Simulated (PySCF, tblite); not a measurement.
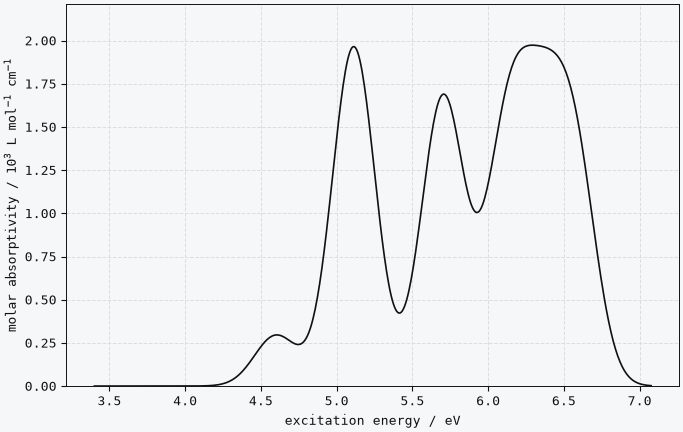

Vertical TDDFT excitations, CAM-B3LYP/def2-SVPD in PySCF 2.14.0, at a GFN2-xTB geometry (a minimum by its frequencies), gas phase. The lowest 8 singlet states are shown; each is broadened by a Gaussian of 1/e half-width 0.20 eV.

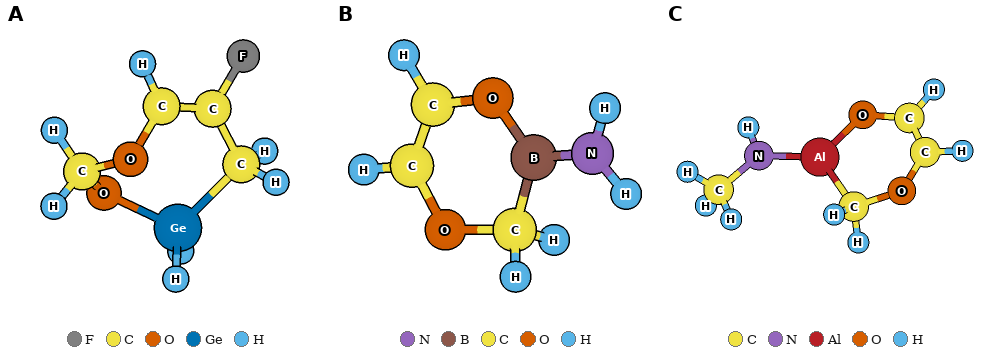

Which molecule gives this spectrum? The candidates are drawn in the second picture.

Answer. Structure C, C₄H₈AlNO₂, SMILES C[NH][Al]1[CH2]OC=C[O]1, singlet. Its lowest singlet lies at 4.60 eV (f = 0.004) and the brightest of those computed is S2 at 5.11 eV (243 nm), f = 0.024, mainly HOMO → LUMO+1 (95 %).

Known limits of this run: the tight-binding geometry is rougher than a DFT one and adds to the error; one conformer of a flexible molecule; core orbitals are frozen in the response.
